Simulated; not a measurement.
# The crystal structure of ZrPbO₃

ZrPbO₃ (space group C2/c, No. 15); a = 9.973 Å, b = 5.774 Å, c = 5.727 Å and β = 124.4°. This is the relaxed structure, by LDA.

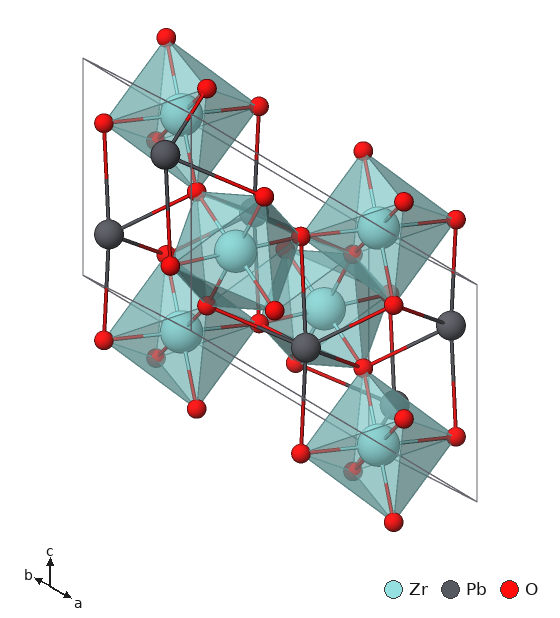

The Zr atoms sit inside the shaded polyhedra. The frame is the conventional cell. Atoms beyond the cell are drawn where they complete the neighbours of those inside.

Around each Zr lie six O, at the corners of an octahedron, 2.08 Å away. Around each Pb lie seven O, three at 2.50–2.52 Å and four at 2.76–2.88 Å. The ZrO₆ octahedra share corners with one another. Taken together, the bonds run through the whole crystal in three dimensions.

With 4 formula units in a cell of 272.0 Å³ the density is 8.46 g/cm³. The structure was constructed for the calculation and doesn't come from an experiment.

The run (cell relaxation, LDA, ZrPbO3, 10 atoms, k-mesh 8×8×8, cutoff 420 eV) took 2.8 min on 4 threads of Arm Neoverse V1, shared host.
